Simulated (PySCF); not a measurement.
```xyz
23

Al    1.2449    0.0149    0.8712
C     0.9681   -0.0269    2.8045
H    -0.0911    0.1062    3.0811
H     1.5427    0.7593    3.3224
H     1.2948   -0.9911    3.2306
C     2.9965    0.0398    0.0079
H     2.9289   -0.0731   -1.0870
H     3.6434   -0.7731    0.3792
H     3.5318    0.9844    0.2048
O     0.1659    1.3467    0.1106
C    -0.8741    1.2404   -0.6078
C    -1.5095    2.5206   -1.0403
C    -1.4206   -0.0001   -0.9943
C    -0.8353   -1.2022   -0.6093
C    -1.5050   -2.5022   -1.0799
F    -1.5273   -2.5533   -2.4130
F    -2.7677   -2.5455   -0.6515
F    -0.8695   -3.5652   -0.6272
O     0.1990   -1.3522    0.0971
H    -0.7826    3.0921   -1.6385
H    -1.7326    3.1266   -0.1490
H    -2.4245    2.3660   -1.6238
H    -2.3190   -0.0226   -1.6095
```

Geometry: PBE0-D3(BJ)/def2-SVP.

Computed with PySCF 2.14.0, CAM-B3LYP/def2-SVPD, SCF density, gas phase.

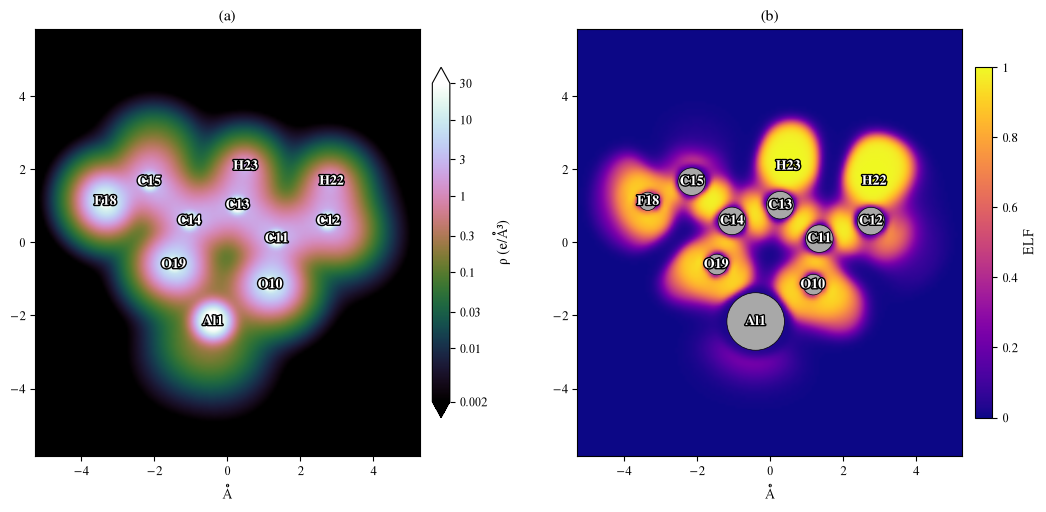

C7H10AlF3O2. (a) electron density; (b) ELF on the plane of atoms C11, C13 and H23. Grey discs cover the atomic cores in the ELF map.

Q: What do the fields say about this system?

A: Atoms in the plane: Al, O, C, F and H.
C–O (1.26 Å): the density is about 2.9 e/Å³ at the midpoint; the ELF peaks at about 0.90 between the atoms; a polar covalent bond.
C–F (1.32 Å): ρ is about 2.5 e/Å³ halfway; the ELF peaks at about 0.85 between the atoms, as expected for a shared but strongly polarised pair.
C–C (1.39 Å): ρ is about 2.1 e/Å³ halfway; the ELF peaks at about 0.95 between the atoms, as expected for a covalent bond.
Al–O (1.88 Å): ρ is about 0.56 e/Å³ halfway; the ELF peaks at about 0.90 in the valence shell of O, 0.6 Å from its nucleus, and is about 0.50 at the midpoint.
C–H (1.09 Å): ρ at the midpoint is about 2 e/Å³; the ELF climbs to about 1 towards the hydrogen, as it does in any bond to H: an ordinary covalent bond to hydrogen.
The ELF also peaks beside O10, O19 and F18, away from the bonds: lone-pair regions.

Time and hardware: a run of the TDDFT CAM-B3LYP/def2-SVPD calculation behind this (23 atoms in its input) took 2.5 min on 2 threads of Intel Xeon Platinum 8488C, with a peak memory of 2.5 GiB. The host was shared with other jobs, which can slow a run.
